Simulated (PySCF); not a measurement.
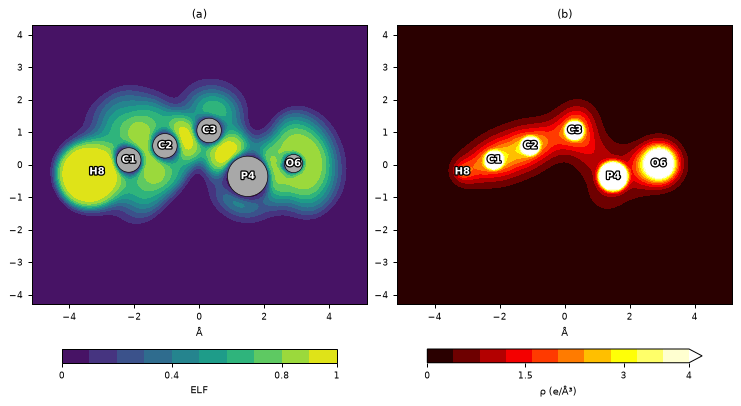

C$_{4}$H$_{7}$O$_{2}$P. (a) electron localisation function; (b) total electron density on the plane of atoms C2, C3 and P4. Grey discs cover the atomic cores in the ELF map.

Geometry: GFN2-xTB.

Theory: PySCF 2.14.0, PBE0/pcSseg-1, SCF density, gas phase, non-relativistic.

Input file:

```
{"job": {"kind": "nmr", "xc": "PBE0", "basis": "pcSseg-1"}, "charge": 0, "multiplicity": 1}
C      2.145276    -0.160029     1.475174
C      1.674737     0.312540     0.481451
C      1.059345     0.862219    -0.697261
P     -0.697722     0.314637    -0.837056
C     -1.487754     0.736054     0.754644
O     -1.381736     0.773700    -2.052808
O     -0.605746    -1.295907    -0.785188
H      2.575602    -0.571290     2.338606
H      1.576054     0.529847    -1.602156
H      1.066994     1.954442    -0.671913
H     -1.464419     1.813582     0.890448
H     -2.521827     0.402274     0.717102
H     -0.963816     0.245152     1.568144
H     -0.975666    -1.637669    -1.601354
```

Run with:

```sh
OMP_NUM_THREADS=1 python probes_run.py task.json out
```

> Read the bonding off the picture.

The section cuts through C, P, O and H sites.
C–C (1.20 Å): the density is about 2.7 e/Å³ at the midpoint; the ELF peaks at about 0.80 between the atoms (a short, multiple covalent bond).
P–O (1.47 Å): ρ is about 1.9 e/Å³ halfway; the ELF peaks at about 0.80 between the atoms; a short, strongly polar bond.
C–P (1.85 Å): ρ at the midpoint is about 1.2 e/Å³; the ELF peaks at about 0.95 between the atoms (a covalent bond).
C–H (1.05 Å): ρ at the midpoint is about 2.1 e/Å³; the ELF climbs to about 1 towards the hydrogen, as it does in any bond to H: a covalent bond by its length.
The ELF also peaks beside O6, away from the bonds: lone-pair regions.

Time and hardware: the PBE0/pcSseg-1 NMR shielding run behind this (14 atoms in its input) took 25 s on one thread of Arm Neoverse V1, with a peak memory of 0.74 GiB. The host was shared with other jobs, which can slow a run.
